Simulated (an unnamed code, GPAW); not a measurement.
# Ballistic transport through naphthalene-2,6-dithiol between two Pd chains, from relaxation to T(E)

Wanted: T(E) of naphthalene-2,6-dithiol between two Pd chains at a relaxed geometry in two programs, beside the unrelaxed structure.

Calculated with GPAW 26.7.0 and the unnamed code; unnamed-code plane waves; relaxation of the junction with the lead ends held; PAW set soft_1, in the first sound run; inputs show where later runs differ.

## Step 1: The structure

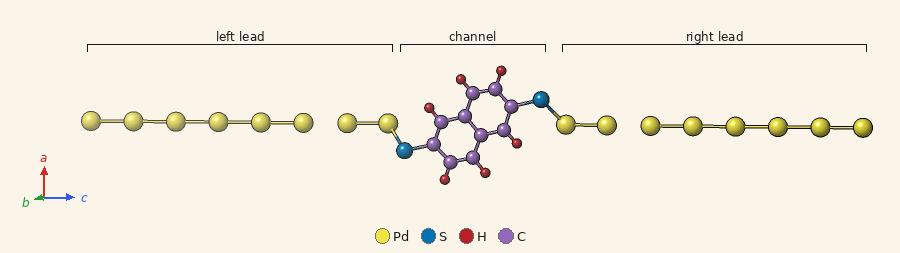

The starting structure, seen from the side, with the c axis across the page (palladium yellow, sulfur blue, hydrogen red, carbon purple).

The cell holds 34 atoms: 16 Pd, 2 S, 6 H and 10 C. Cell: a = 12.859 Å, b = 9.356 Å, c = 47.928 Å, α = 90.0°, β = 90.0°, γ = 90.0°. Regions: left lead, 8 atoms (8 Pd); channel, 18 atoms (2 S, 6 H and 10 C); right lead, 8 atoms (8 Pd). Vacuum lies along a and b. The structure is stacked along c, and the current runs across the ab planes.

## Step 2: Relaxation

Transmission follows bond lengths closely, so the atoms between the held lead ends are relaxed first, from a slightly shaken start that lets symmetry break.

input.yaml

```yaml
crystal:
  lattice:
    - [12.8594511259, 0.0, 0.0]
    - [0.0, 9.3559798199, 0.0]
    - [0.0, 0.0, 47.9279989064]
  atoms:
    - { symbol: Pd, position: [0.5, 0.5, 0.0260807884] }
    - { symbol: Pd, position: [0.5, 0.5, 0.0782423653] }
    - { symbol: Pd, position: [0.5, 0.5, 0.1304039422] }
    - { symbol: Pd, position: [0.5, 0.5, 0.1825655191] }
    - { symbol: Pd, position: [0.5, 0.5, 0.234727096] }
    - { symbol: Pd, position: [0.5, 0.5, 0.2868886729] }
    - { symbol: Pd, position: [0.4999068592, 0.4959670604, 0.3406614311] }
    - { symbol: Pd, position: [0.5011239935, 0.5020635357, 0.3910816773] }
    - { symbol: S, position: [0.3842302438, 0.6529795921, 0.4162243985] }
    - { symbol: H, position: [0.5784810834, 0.654412659, 0.4466136371] }
    - { symbol: C, position: [0.4135898243, 0.6487899856, 0.451809789] }
    - { symbol: C, position: [0.5147464401, 0.6524043836, 0.4612921927] }
    - { symbol: H, position: [0.2547645138, 0.6497819145, 0.4655750435] }
    - { symbol: C, position: [0.3335290617, 0.6501453735, 0.4725394793] }
    - { symbol: H, position: [0.7086624661, 0.6550759131, 0.4854782575] }
    - { symbol: C, position: [0.5420111785, 0.6499904003, 0.4902536072] }
    - { symbol: C, position: [0.646481693, 0.6499795088, 0.4999302061] }
    - { symbol: C, position: [0.3554047781, 0.6504338862, 0.5000597811] }
    - { symbol: C, position: [0.4566196452, 0.6507039014, 0.5100999307] }
    - { symbol: H, position: [0.28707669, 0.6512595628, 0.5153344971] }
    - { symbol: C, position: [0.6656055729, 0.6543336549, 0.5276069101] }
    - { symbol: H, position: [0.7488994655, 0.6551648502, 0.5351136716] }
    - { symbol: C, position: [0.4811488417, 0.6570834752, 0.5383221573] }
    - { symbol: C, position: [0.5872714933, 0.6479279284, 0.5471877908] }
    - { symbol: H, position: [0.4209444915, 0.647951491, 0.5539548548] }
    - { symbol: S, position: [0.6198915995, 0.6473171989, 0.583701833] }
    - { symbol: Pd, position: [0.5018963661, 0.4987907857, 0.6092801507] }
    - { symbol: Pd, position: [0.50032542, 0.4945556064, 0.659322012] }
    - { symbol: Pd, position: [0.5, 0.5, 0.7131113271] }
    - { symbol: Pd, position: [0.5, 0.5, 0.765272904] }
    - { symbol: Pd, position: [0.5, 0.5, 0.8174344809] }
    - { symbol: Pd, position: [0.5, 0.5, 0.8695960578] }
    - { symbol: Pd, position: [0.5, 0.5, 0.9217576347] }
    - { symbol: Pd, position: [0.5, 0.5, 0.9739192116] }
kpoints:
  mp_grid: { grid: [1, 1, 2] }
hamiltonian:
  xc: pbe
  pseudopotentials: { kind: paw, paw: { folder: soft_1 } }
scf:
  occupations: { method: fermi_dirac, width: 0.1 }
relax:
  f_tol: 0.03
  max_steps: 80
  constraints: [{ sites: [0, 1, 2, 3, 4, 5, 28, 29, 30, 31, 32, 33] }]
```

Command:

```
$ dft run input.yaml --threads 4 --pin off --max-ram 8192MiB --backend cpu --events-out ev --progress --plain --runs-dir out
```

Numbers of over 12 decimals in the logs are rounded to 6 here.

Output:

```text
Engine: dft, aarch64-unknown-linux-gnu
Pseudopotentials: kind: paw
Pseudopotential: Pd, paw, valence charge 18, recommended cutoff 420 eV (normal), soft_1/Pd.paw
Pseudopotential: S, paw, valence charge 6, recommended cutoff 420 eV (normal), soft_1/S.paw
Pseudopotential: H, paw, valence charge 1, recommended cutoff 420 eV (normal), soft_1/H.paw
Pseudopotential: C, paw, valence charge 4, recommended cutoff 420 eV (normal), soft_1/C.paw
Functional definition: PBE
  parameter kappa = 0.804
  parameter beta = 0.066725
  exchange = pbe_x(kappa = kappa, mu = beta*pi^2/3)
  correlation = pbe_c(beta = beta)
Crystal: 34 atoms, lattice volume = 5766.350 Å³
Basis set: ecut = 420 eV, 112841 PW (Γ), exchange–correlation on 180×128×648 points (8 copies of the dense FFT grid, shifted against one another)
Bands: 208, of which v1, the nominal top of the filled ones, is band 173 counted from 1 (172 counted from 0)
Symmetry: 1 space group operations
Space group: P1 (ITA 1), of the structure as read, at distance tolerance 1.8e-4 Å
k-points: 2
Non-local potential: Pd, projectors of the file, l = 0: 2, l = 1: 2, l = 2: 2, l = 3: 1
Non-local potential: S, projectors of the file, l = 0: 2, l = 1: 2, l = 2: 1
Non-local potential: H, projectors of the file, l = 0: 2, l = 1: 1
Non-local potential: C, projectors of the file, l = 0: 2, l = 1: 2, l = 2: 1
PAW form: soft (Blöchl's): semilocal exchange-correlation on the pseudo side does not see the compensation charge
PAW one-centre angular grid: Pd, 590 points (default); XC on 64 Gauss nodes
PAW one-centre angular grid: S, 110 points (default); XC on 64 Gauss nodes
PAW one-centre angular grid: H, 110 points (default); XC on 64 Gauss nodes
PAW one-centre angular grid: C, 110 points (default); XC on 64 Gauss nodes
Initial density: superposition of atomic densities (neutral atoms: chi_scale 0, normalization atom)
Initial wavefunctions: pseudopotential atomic-orbital guess
Functional: x = pbe(κ = 0.804, μ = 0.219515), c = pbe(β = 0.066725)
SCF iter   1: F=—  HF=-115979.452517 eV  |F-HF|=—  |Δ(HF+E_count)|=         —  Δρ=5.20e-2  dr2=5.12e2  ethr=3.10e-3  ⟨swp⟩=13.5  Hψ=2321  notcnv=0
preconditioner: auto → LDOS  [metal: Δε(μ)=0.106 eV  Ē_g=4.726 eV  σ=0.100 eV  W_gap=0.26  n_scr=516 (ndim 8)  ℏωp=7.0 eV  f_vac=0.823  D(μ)=34.70/eV (n_scr^D=116)  β→1.0]
SCF iter   2: F=—  HF=-116005.493748 eV  |F-HF|=—  |Δ(HF+E_count)|=    2.60e1  Δρ=5.72e-2  dr2=1.27e3  ethr=3.10e-3  ⟨swp⟩=15.0  Hψ=2645  notcnv=0  defer=2  recentre
SCF iter   3: F=—  HF=-115942.983014 eV  |F-HF|=—  |Δ(HF+E_count)|=    6.25e1  Δρ=1.85e-2  dr2=8.06e1  ethr=3.10e-3  ⟨swp⟩=5.0  Hψ=1915  notcnv=0  defer=40
SCF iter   4: F=—  HF=-115936.221495 eV  |F-HF|=—  |Δ(HF+E_count)|=    6.76e0  Δρ=7.38e-3  dr2=7.15e0  ethr=3.10e-3  ⟨swp⟩=5.0  Hψ=830  notcnv=0  defer=17
SCF iter   5: F=—  HF=-115935.493287 eV  |F-HF|=—  |Δ(HF+E_count)|=   7.28e-1  Δρ=4.12e-3  dr2=2.55e0  ethr=2.07e-3  ⟨swp⟩=3.0  Hψ=775  notcnv=0  defer=18
SCF iter   6: F=—  HF=-115935.243602 eV  |F-HF|=—  |Δ(HF+E_count)|=   2.50e-1  Δρ=2.66e-3  dr2=1.32e0  ethr=7.36e-4  ⟨swp⟩=3.0  Hψ=733  notcnv=0  defer=26
SCF iter   7: F=—  HF=-115935.192334 eV  |F-HF|=—  |Δ(HF+E_count)|=   5.13e-2  Δρ=1.46e-3  dr2=3.28e-1  ethr=3.81e-4  ⟨swp⟩=1.5  Hψ=631  notcnv=0  defer=27
SCF iter   8: F=—  HF=-115935.182916 eV  |F-HF|=—  |Δ(HF+E_count)|=   9.42e-3  Δρ=7.25e-4  dr2=8.18e-2  ethr=9.49e-5  ⟨swp⟩=2.0  Hψ=568  notcnv=0  defer=28
SCF iter   9: F=—  HF=-115935.181234 eV  |F-HF|=—  |Δ(HF+E_count)|=   1.68e-3  Δρ=3.61e-4  dr2=2.39e-2  ethr=2.36e-5  ⟨swp⟩=2.0  Hψ=516  notcnv=0  defer=28
SCF iter  10: F=—  HF=-115935.181363 eV  |F-HF|=—  |Δ(HF+E_count)|=   1.29e-4  Δρ=1.96e-4  dr2=6.60e-3  ethr=6.90e-6  ⟨swp⟩=2.0  Hψ=478  notcnv=0  defer=28
SCF iter  11: F=—  HF=-115935.182551 eV  |F-HF|=—  |Δ(HF+E_count)|=   1.19e-3  Δρ=1.13e-4  dr2=1.64e-3  ethr=1.91e-6  ⟨swp⟩=2.0  Hψ=490  notcnv=0  defer=28
SCF iter  12: F=—  HF=-115935.182627 eV  |F-HF|=—  |Δ(HF+E_count)|=   7.57e-5  Δρ=5.56e-5  dr2=3.84e-4  ethr=4.73e-7  ⟨swp⟩=2.0  Hψ=549  notcnv=0  defer=28
SCF iter  13: F=—  HF=-115935.182653 eV  |F-HF|=—  |Δ(HF+E_count)|=   2.66e-5  Δρ=2.65e-5  dr2=1.12e-4  ethr=1.11e-7  ⟨swp⟩=2.0  Hψ=539  notcnv=0  defer=28
SCF iter  14: F=-115935.182668 eV  HF=-115935.182672 eV  |F-HF|=4.01e-6  |Δ(HF+E_count)|=   1.83e-5  Δρ=1.32e-5  dr2=2.07e-5  ethr=6.50e-9  ⟨swp⟩=3.5  Hψ=1424  notcnv=0
SCF 1 converged in 14 iterations: F = -115935.182668 eV  dr2 = 2.07e-5
  greatest PAW one-centre occupation: 1.000 electrons in one spin orbital (limit 2), on the Pd atom at site 7 (counted from 0), in its partial waves of l = 0
relax step   1: F+E_penalty+E_count = -115935.18266778 eV  Δ(F+E_penalty+E_count) = +0.000e0 eV  max|allowed force component| = 2.929e0 eV/Å  Δτ_max = 0.0000 Å  (14 SCF iters, dr2 threshold 2.25e-5 eV, accepted)
Initial density: handed on by an earlier stage of this run
Initial wavefunctions: those handed on with the density
iter 1 solved again at ethr=7.08e-4 eV; its pass at ethr=3.10e-3 eV (dr2=2.45e0 eV) is discarded
SCF iter   1: F=—  HF=-115936.288698 eV  |F-HF|=—  |Δ(HF+E_count)|=         —  Δρ=6.41e-3  dr2=2.49e0  ethr=7.08e-4  ⟨swp⟩=2.0  Hψ=1494  notcnv=0  defer=28
preconditioner: auto → LDOS  [metal: Δε(μ)=0.046 eV  Ē_g=5.534 eV  σ=0.100 eV  W_gap=0.11  n_scr=516 (ndim 8)  ℏωp=7.2 eV  f_vac=0.820  D(μ)=52.16/eV (n_scr^D=204)  β→1.0]
SCF iter   2: F=—  HF=-115936.138471 eV  |F-HF|=—  |Δ(HF+E_count)|=   1.50e-1  Δρ=2.83e-3  dr2=7.96e-1  ethr=7.08e-4  ⟨swp⟩=3.0  Hψ=885  notcnv=0  defer=28
SCF iter   3: F=—  HF=-115935.897638 eV  |F-HF|=—  |Δ(HF+E_count)|=   2.41e-1  Δρ=5.97e-4  dr2=3.43e-2  ethr=2.30e-4  ⟨swp⟩=3.0  Hψ=882  notcnv=0  defer=28
SCF iter   4: F=—  HF=-115935.894504 eV  |F-HF|=—  |Δ(HF+E_count)|=   3.13e-3  Δρ=2.08e-4  dr2=4.49e-3  ethr=9.91e-6  ⟨swp⟩=2.5  Hψ=633  notcnv=0  defer=28
SCF iter   5: F=—  HF=-115935.894367 eV  |F-HF|=—  |Δ(HF+E_count)|=   1.37e-4  Δρ=1.23e-4  dr2=1.86e-3  ethr=1.30e-6  ⟨swp⟩=2.0  Hψ=500  notcnv=0  defer=28
SCF iter   6: F=—  HF=-115935.894445 eV  |F-HF|=—  |Δ(HF+E_count)|=   7.77e-5  Δρ=8.25e-5  dr2=8.27e-4  ethr=5.37e-7  ⟨swp⟩=2.0  Hψ=494  notcnv=0  defer=28
SCF iter   7: F=—  HF=-115935.894474 eV  |F-HF|=—  |Δ(HF+E_count)|=   2.89e-5  Δρ=3.44e-5  dr2=1.45e-4  ethr=2.39e-7  ⟨swp⟩=2.0  Hψ=546  notcnv=0  defer=28
SCF iter   8: F=-115935.894504 eV  HF=-115935.894514 eV  |F-HF|=9.50e-6  |Δ(HF+E_count)|=   4.01e-5  Δρ=1.58e-5  dr2=2.96e-5  ethr=2.89e-8  ⟨swp⟩=2.5  Hψ=1252  notcnv=0
SCF 2 converged in 8 iterations: F = -115935.894504 eV  dr2 = 2.96e-5
[...]
relax step  13: F+E_penalty+E_count = -115936.37196758 eV  Δ(F+E_penalty+E_count) = -4.921e-3 eV  max|allowed force component| = 6.472e-2 eV/Å  Δτ_max = 0.1999 Å  (10 SCF iters, dr2 threshold 2.68e-6 eV, accepted)
relax step  14: F+E_penalty+E_count = -115936.37521297 eV  Δ(F+E_penalty+E_count) = -3.245e-3 eV  max|allowed force component| = 6.391e-2 eV/Å  Δτ_max = 0.1467 Å  (9 SCF iters, dr2 threshold 2.20e-6 eV, accepted)
relax step  15: F+E_penalty+E_count = -115936.37766110 eV  Δ(F+E_penalty+E_count) = -2.448e-3 eV  max|allowed force component| = 4.013e-2 eV/Å  Δτ_max = 0.1244 Å  (9 SCF iters, dr2 threshold 3.35e-6 eV, accepted)
relax step  16: F+E_penalty+E_count = -115936.37868467 eV  Δ(F+E_penalty+E_count) = -1.024e-3 eV  max|allowed force component| = 2.392e-2 eV/Å  Δτ_max = 0.0815 Å  (10 SCF iters, accepted)
SCF iter   1: F=—  HF=-115936.403714 eV  |F-HF|=—  |Δ(HF+E_count)|=         —  Δρ=1.44e-3  dr2=9.64e-2  ethr=3.04e-4  ⟨swp⟩=3.5  Hψ=800  notcnv=0  defer=27
preconditioner: auto → LDOS  [metal: Δε(μ)=0.027 eV  Ē_g=5.529 eV  σ=0.100 eV  W_gap=0.07  n_scr=516 (ndim 8)  ℏωp=7.2 eV  f_vac=0.820  D(μ)=53.39/eV (n_scr^D=204)  β→1.0]
SCF iter   2: F=—  HF=-115936.393999 eV  |F-HF|=—  |Δ(HF+E_count)|=   9.72e-3  Δρ=7.23e-4  dr2=5.14e-2  ethr=2.79e-5  ⟨swp⟩=3.0  Hψ=912  notcnv=0  defer=27
SCF iter   3: F=—  HF=-115936.377669 eV  |F-HF|=—  |Δ(HF+E_count)|=   1.63e-2  Δρ=1.01e-4  dr2=4.84e-4  ethr=1.49e-5  ⟨swp⟩=3.0  Hψ=727  notcnv=0  defer=27
SCF iter   4: F=—  HF=-115936.377703 eV  |F-HF|=—  |Δ(HF+E_count)|=   3.35e-5  Δρ=3.61e-5  dr2=1.00e-4  ethr=1.40e-7  ⟨swp⟩=3.0  Hψ=720  notcnv=0  defer=27
SCF iter   5: F=—  HF=-115936.377653 eV  |F-HF|=—  |Δ(HF+E_count)|=   4.98e-5  Δρ=8.23e-6  dr2=6.62e-6  ethr=2.89e-8  ⟨swp⟩=2.0  Hψ=673  notcnv=0  defer=27
SCF iter   6: F=—  HF=-115936.378917 eV  |F-HF|=—  |Δ(HF+E_count)|=   1.26e-3  Δρ=6.18e-6  dr2=2.37e-6  ethr=1.91e-9  ⟨swp⟩=2.0  Hψ=607  notcnv=0  defer=27
SCF iter   7: F=—  HF=-115936.378919 eV  |F-HF|=—  |Δ(HF+E_count)|=   1.77e-6  Δρ=2.23e-6  dr2=4.78e-7  ethr=6.85e-10  ⟨swp⟩=2.5  Hψ=586  notcnv=0  defer=27
SCF iter   8: F=-115936.378919 eV  HF=-115936.378919 eV  |F-HF|=1.21e-7  |Δ(HF+E_count)|=   3.74e-7  Δρ=8.72e-7  dr2=6.96e-8  ethr=2.89e-11  ⟨swp⟩=5.0  Hψ=1504  notcnv=0
smearing: bands 172 to 174 share 2.664 electrons (they would hold 2.000 with every lower band full and every higher one empty; bands counted from 0; each is filled to between 0.4216 and 0.4805 of a full level; at each k-point the levels lie within 2.4e-2 eV, against a smearing width of 0.1000 eV). The entropy term TS of this state is 1.6823 eV
SCF 17 converged in 8 iterations: F = -115936.378919 eV  dr2 = 6.96e-8
relax step  17: F+E_penalty+E_count = -115936.37891928 eV  Δ(F+E_penalty+E_count) = -2.346e-4 eV  max|allowed force component| = 2.218e-2 eV/Å  Δτ_max = 0.0322 Å  (8 SCF iters, accepted)
SCF converged after 8 iterations
Free energy (F): -115936.378919 eV
Harris-Foulkes:  -115936.378919 eV  (|F-HF|=1.21e-7)
Internal energy: -115934.696577 eV  (E = F + TS)
E sigma→0 (E₀):  -115935.537748 eV
Entropy (-TS):   -1.682342 eV (-49.481 meV/atom)
Fermi energy:    -3.853119 eV
--- Per-component energies (eV) ---
  E_band       = -9341.028103
  E_kinetic    = 8374.013705
  E_local      = -125211.783577  (includes V_loc(G=0)·N_el)
  E_nonlocal   = 6280.663546
  E_hartree    = 55877.625865
  E_xc         = -2864.490163
  E_vxc        = -3539.149497  (∫ρ·V_xc dr)
  E_paw        = -63237.297839  (= ΣΔE_a)
  E_vpaw       = -7000.026006  (= ΣTr[D̂ρ^β])
  E_aug_tail   = -0.002568  (compensation charges beyond the density's cutoff)
  E_ewald      = 4846.574455
  E_smearing   = -1.682342  (= −TS)
  E_closure    = 0.000000  (closes the sum)
  Σ components = -115936.378919   (vs F -115936.378919, Δ=0.00e0)
--- Forces (eV/Å), atoms counted from 1 ---
  atom   1  Pd    -0.00091836     0.00012628    -0.00781051
  atom   2  Pd    -0.00258635     0.00062757     0.00598270
  atom   3  Pd    -0.00377520     0.00144404    -0.00464912
  atom   4  Pd    -0.01169480     0.00567495     0.01445753
  atom   5  Pd    -0.01518376     0.00695026     0.09410476
  atom   6  Pd     0.04280922    -0.01346493    -0.10067764
  atom   7  Pd     0.00116078    -0.00061371    -0.00589044
  atom   8  Pd     0.00449206     0.00047583    -0.00283359
  atom   9  S     -0.00124468     0.00669011     0.01418015
  atom  10  H     -0.00191985     0.00046665    -0.00141111
  atom  11  C     -0.00839532    -0.02218430    -0.01300466
  atom  12  C      0.00675513     0.00933202     0.01244327
  atom  13  H     -0.00006108    -0.00049292     0.00247589
  atom  14  C      0.00218140     0.01052023    -0.00492310
  atom  15  H     -0.00045600    -0.00210498     0.00101840
  atom  16  C      0.00723993    -0.00203452    -0.01036961
  atom  17  C     -0.00040936    -0.00117226    -0.00279340
  atom  18  C      0.00192857    -0.00013310     0.00032788
  atom  19  C     -0.00540753     0.00130052     0.01291112
  atom  20  H      0.00023893    -0.00445068    -0.00135019
  atom  21  C     -0.00698882     0.00298165     0.00862584
  atom  22  H      0.00055080    -0.00050512    -0.00307100
  atom  23  C     -0.01095240     0.00344549    -0.01471996
  atom  24  C      0.01224417    -0.00762887     0.00761349
  atom  25  H      0.00310855    -0.00030439     0.00255475
  atom  26  S      0.00199972     0.00427491    -0.01149865
  atom  27  Pd    -0.00517635     0.00019146     0.00354426
  atom  28  Pd    -0.00123559    -0.00097203     0.00644727
  atom  29  Pd    -0.04223586    -0.01426182     0.10035615
  atom  30  Pd     0.01509360     0.00731990    -0.09391814
  atom  31  Pd     0.01158786     0.00597087    -0.01473637
  atom  32  Pd     0.00376349     0.00154137     0.00484528
  atom  33  Pd     0.00256360     0.00068070    -0.00603363
  atom  34  Pd     0.00091372     0.00014927     0.00780378
  max |Σ_I F_I| component: 1.60e-4 eV/Å
--- Relaxed structure (17 steps of the walk, 17 accepted, 0 SCFs on fresh bases) ---
  F+E_penalty+E_count = -115936.37891928 eV   max|allowed force component| = 2.218e-2 eV/Å
  atoms:
    - { symbol: Pd, position: [0.5, 0.5, 0.026081] }
    - { symbol: Pd, position: [0.5, 0.5, 0.078242] }
    - { symbol: Pd, position: [0.5, 0.5, 0.130404] }
    - { symbol: Pd, position: [0.5, 0.5, 0.182566] }
    - { symbol: Pd, position: [0.5, 0.5, 0.234727] }
    - { symbol: Pd, position: [0.5, 0.5, 0.286889] }
    - { symbol: Pd, position: [0.442496, 0.531277, 0.336419] }
    - { symbol: Pd, position: [0.530539, 0.502764, 0.384684] }
    - { symbol: S, position: [0.399967, 0.512263, 0.414341] }
    - { symbol: H, position: [0.599254, 0.515796, 0.448262] }
    - { symbol: C, position: [0.431138, 0.514914, 0.449714] }
    - { symbol: C, position: [0.530891, 0.515620, 0.461764] }
    - { symbol: H, position: [0.265271, 0.515090, 0.458894] }
    - { symbol: C, position: [0.342806, 0.515330, 0.468096] }
    - { symbol: H, position: [0.713820, 0.517855, 0.490102] }
    - { symbol: C, position: [0.544635, 0.516234, 0.490869] }
    - { symbol: C, position: [0.645309, 0.517096, 0.503544] }
    - { symbol: C, position: [0.354749, 0.515841, 0.496496] }
    - { symbol: C, position: [0.455427, 0.515901, 0.509167] }
    - { symbol: H, position: [0.286240, 0.516159, 0.509939] }
    - { symbol: C, position: [0.657260, 0.516867, 0.531942] }
    - { symbol: H, position: [0.734790, 0.517342, 0.541147] }
    - { symbol: C, position: [0.469178, 0.515581, 0.538272] }
    - { symbol: C, position: [0.568921, 0.515667, 0.550326] }
    - { symbol: H, position: [0.400796, 0.515316, 0.551768] }
    - { symbol: S, position: [0.600095, 0.513666, 0.585697] }
    - { symbol: Pd, position: [0.469556, 0.502455, 0.615338] }
    - { symbol: Pd, position: [0.557210, 0.533104, 0.663600] }
    - { symbol: Pd, position: [0.5, 0.5, 0.713111] }
    - { symbol: Pd, position: [0.5, 0.5, 0.765273] }
    - { symbol: Pd, position: [0.5, 0.5, 0.817434] }
    - { symbol: Pd, position: [0.5, 0.5, 0.869596] }
    - { symbol: Pd, position: [0.5, 0.5, 0.921758] }
    - { symbol: Pd, position: [0.5, 0.5, 0.973919] }
```

Run time: 12 min. Hardware: 4 threads of Arm Neoverse V2, shared host; peak memory 6.5 GiB.

Relaxation path:

```csv
step,energy less that of the first step (eV),largest force component (eV/Å)
1,0.0000,2.9286
2,-0.7118,1.2125
3,-0.8554,0.4018
4,-0.9513,0.2060
5,-1.0194,0.1057
6,-1.0773,0.0714
7,-1.1247,0.1250
8,-1.1503,0.1250
9,-1.1605,0.1668
10,-1.1680,0.1068
11,-1.1782,0.0987
12,-1.1844,0.0715
13,-1.1893,0.0647
14,-1.1925,0.0639
15,-1.1950,0.0401
16,-1.1960,0.0239
17,-1.1963,0.0222
```

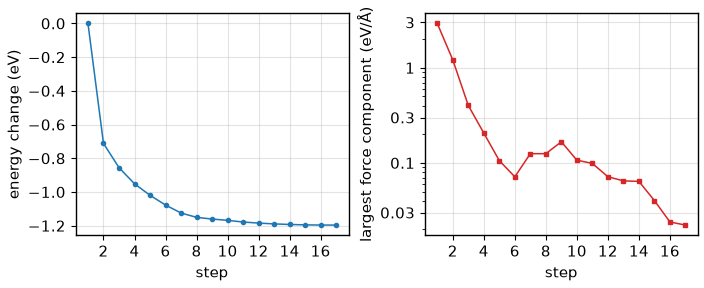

Energy and largest force along the relaxation.

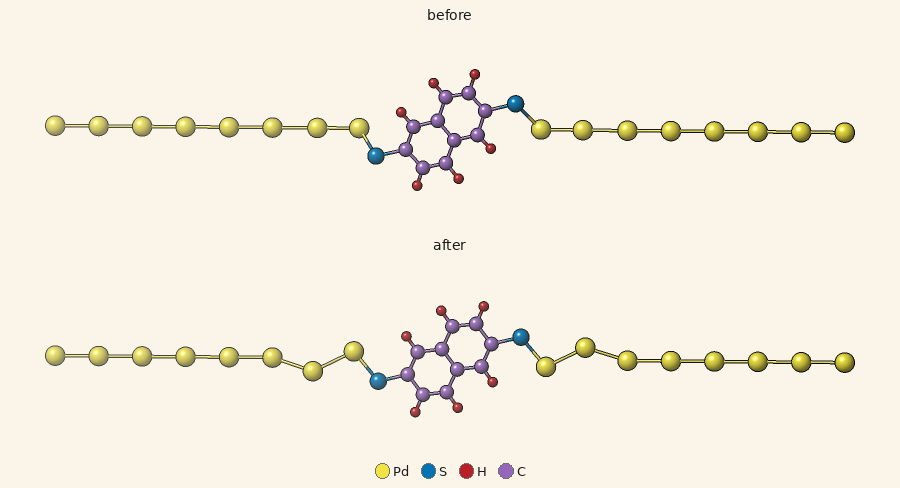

The structure before and after the relaxation, drawn at the same scale.

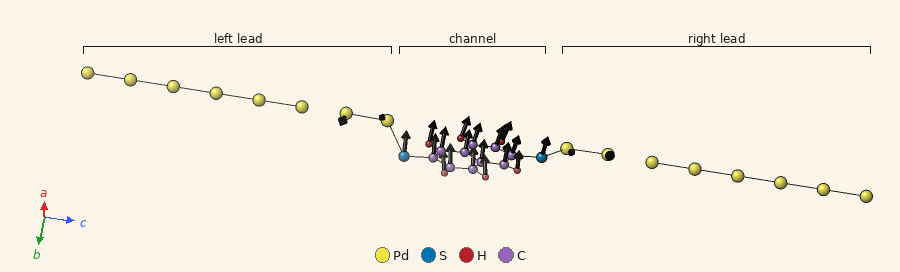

Displacements in the relaxation, scaled; the longest in the cell stands for 1.34 Å.

The atoms that moved most (Å):

```csv
atom,dx,dy,dz,length
S9,0.202,-1.317,-0.090,1.335
H22,-0.181,-1.289,0.289,1.334
C23,-0.154,-1.324,-0.002,1.333
H10,0.267,-1.297,0.079,1.326
H13,0.135,-1.260,-0.320,1.307
C21,-0.107,-1.286,0.208,1.307
H15,0.066,-1.284,0.222,1.305
C12,0.208,-1.280,0.023,1.297
```

Numbers from this step:

- free energy: -115936.3789 eV
- smearing term TS: 1.682 eV
- symmetry operations: 1

The relaxation lowered the energy of the cell by 1.20 eV.

[end of part 1 of 4]

[Logs are printed without paths, hosts, clocks, repeated set-up lines and the standing remarks that a program may print on its own settings, such as how far it seeks lower states.]

[Hosts, paths, dates, database ids (printed as entryN), source tags and the programs' standing remarks are cut or masked in the printed files.]
